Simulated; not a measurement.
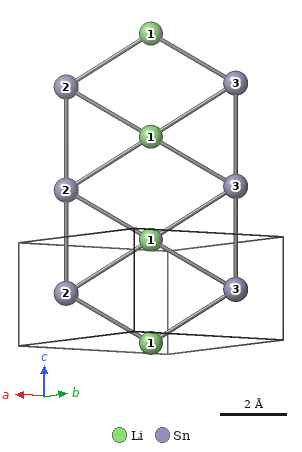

This is the input geometry for a relaxation of a crystal of LiSn$_{2}$ (a generated structure, set up in Cmmm). The picture is a ball-and-stick view of the cell of the calculation, repeated 1 × 1 × 3 with one cell outlined, seen from a free direction.

All numbers below come from an electronic-structure code, DFT PBE, scalar-relativistic, plane waves, PAW.

Input
```yaml
crystal:
  lattice:
    - [2.8480321798, -4.1102545677, 0.0]
    - [2.8480321798, 4.1102545677, 0.0]
    - [0.0, 0.0, 3.1784574625]
  atoms:
    - { symbol: Li, position: [0.5, 0.5, 0.0] }
    - { symbol: Sn, position: [0.8203273523, 0.1796726477, 0.5] }
    - { symbol: Sn, position: [0.1796726477, 0.8203273523, 0.5] }
basis:
  ecutwfc: 420
kpoints:
  mp_grid: { grid: [10, 10, 14] }
hamiltonian:
  xc: pbe
scf:
  occupations: { method: fermi_dirac, width: 0.15 }
output:
  forces: true
  stress: true
  eigenvalues: true
relax:
  adjacent_minimum: "off"
  f_tol: 0.001
  max_steps: 60
  cell: { stress_tol: 0.01 }
```

Run as
```bash
dft run input.yaml --threads 1 --pin off --max-ram 3072MiB --backend cpu --events-out ev --progress --plain --runs-dir out
```

**Where does the relaxation end?**

The atoms keep their places relative to the cell (all moves are under 0.005 Å). The volume changes by +0.2 %, with a = b 5.001 → 5.013 Å (+0.2 %), c 3.178 → 3.177 Å (0.0 %), γ 110.6° → 110.9°. Near-neighbour distances that change, for instance: Li1–Sn2 3.076 → 3.087 Å, Sn2–Sn3 2.954 → 2.965 Å. The space group stays Cmmm (No. 65). The energy falls by 0.1 meV per cell of the calculation in 6 accepted moves (7 points after the start). The largest force component goes from 0.019 to 0.00016 eV/Å. Pressure: 0.08 GPa at the start and 0.00 GPa at the end. The SCF was repeated once at an unchanged geometry on a basis and grid sized afresh for the cell, which shifted the energy by less than 0.05 meV per cell of the calculation at most. Cost: 2.3 min on 1 thread of Arm Neoverse V2 (shared host), peak memory 0.57 GiB.

Final geometry:

```
CELL_PARAMETERS angstrom
2.84116 -4.12965 0.00000
2.84116 4.12965 0.00000
0.00000 0.00000 3.17706
ATOMIC_POSITIONS crystal
Li 0.50000 0.50000 0.00000
Sn 0.82052 0.17948 0.50000
Sn 0.17948 0.82052 0.50000
```
